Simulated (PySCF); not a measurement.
```xyz
11
charge 0, multiplicity 1
B     2.0111   -0.5415   -0.0801
N     0.4937   -0.6111   -0.2184
C    -0.6503   -0.6697   -0.3205
C    -2.0984   -0.7820   -0.4376
C    -2.7356    0.4603   -0.8710
N    -3.2573    1.4324   -1.2129
H     2.2491   -0.8576    1.0769
H     2.4521   -1.3354   -0.8987
H     2.3087    0.6178   -0.3294
H    -2.5130   -1.0857    0.5392
H    -2.3378   -1.5867   -1.1540
```

Describe the molecule in this file.

It has 11 atoms: 3 carbon, 5 hydrogen, 1 boron and 2 nitrogen (C3H5BN2). Its SMILES string is `[BH3-][N+]#CCC#N`. It has no ring. Among its groups: nitrile, B–H bond. Coordination: 1 B tetrahedral; 1 N linear; 2 C linear; 1 C tetrahedral.

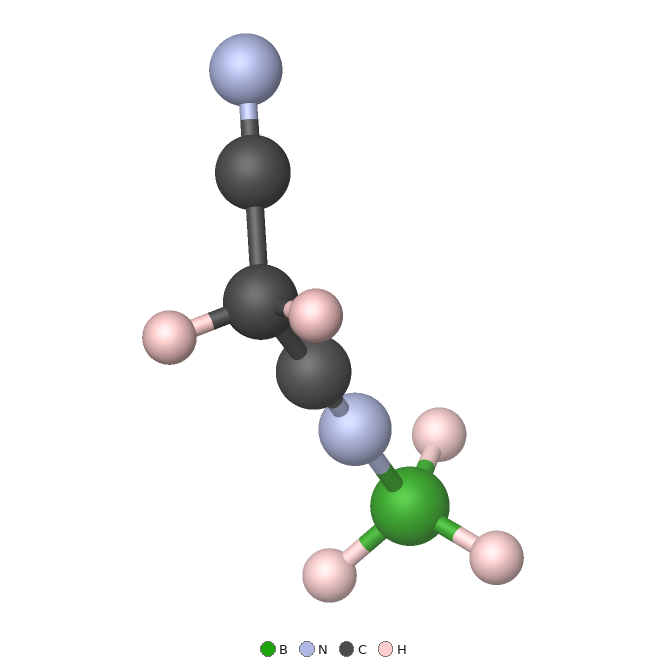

Source: calculation with PySCF.

Time and hardware: the B3LYP/pcJ-1 indirect spin-spin coupling run behind this (11 atoms in its input) took 18 s (wall time) on one thread (processor not recorded).
